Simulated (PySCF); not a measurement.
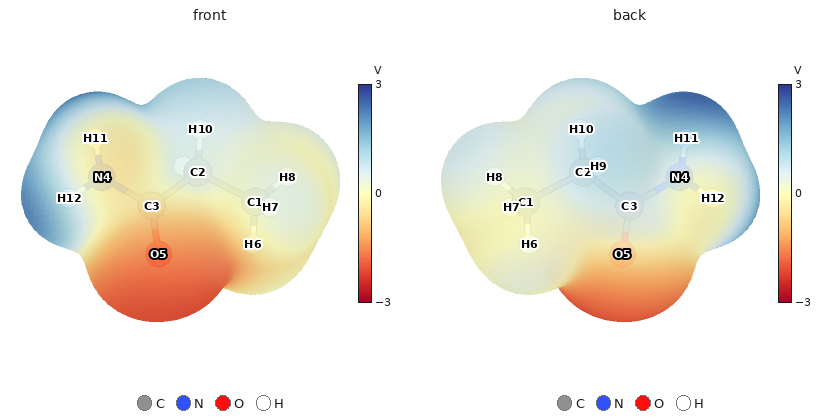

*C3H7NO (Propanamide). The molecular electrostatic potential painted on the density surface at 0.002 e/bohr³, seen from the front and from behind; red is negative and blue positive.*

Geometry: PBE0-D3(BJ)/def2-TZVP.

Level of theory: PBE0/pcSseg-2, SCF density, gas phase, non-relativistic (PySCF).

| atom | x (Å) | y (Å) | z (Å) |
| --- | --- | --- | --- |
| C | -1.6538 | -0.0154 | -0.3878 |
| C | -0.2316 | -0.5152 | -0.2477 |
| C | 0.7235 | 0.5666 | 0.2185 |
| N | 1.9645 | 0.1243 | 0.5514 |
| O | 0.4157 | 1.7365 | 0.2917 |
| H | -1.7030 | 0.8174 | -1.0894 |
| H | -2.0360 | 0.3447 | 0.5683 |
| H | -2.3087 | -0.8127 | -0.7442 |
| H | 0.1419 | -0.8919 | -1.2072 |
| H | -0.1772 | -1.3579 | 0.4497 |
| H | 2.2387 | -0.8322 | 0.4260 |
| H | 2.6631 | 0.8044 | 0.7952 |

> Describe the electrostatic potential map.

The most negative region (about −2.1 V, or −48 kcal/mol for a unit charge) lies over O5, the most positive (about +2.5 V, or +58 kcal/mol for a unit charge) over H11. O5 is a likely acceptor of a hydrogen bond.

> What dipole moment does the calculation give?

Its dipole moment is 3.77 D.

Cost: the PBE0/pcSseg-2 NMR shielding run behind this (12 atoms in its input) took 2.3 min on 2 threads of Intel Xeon at 2.5 GHz, with a peak memory of 1.9 GiB. The host was shared with other jobs.
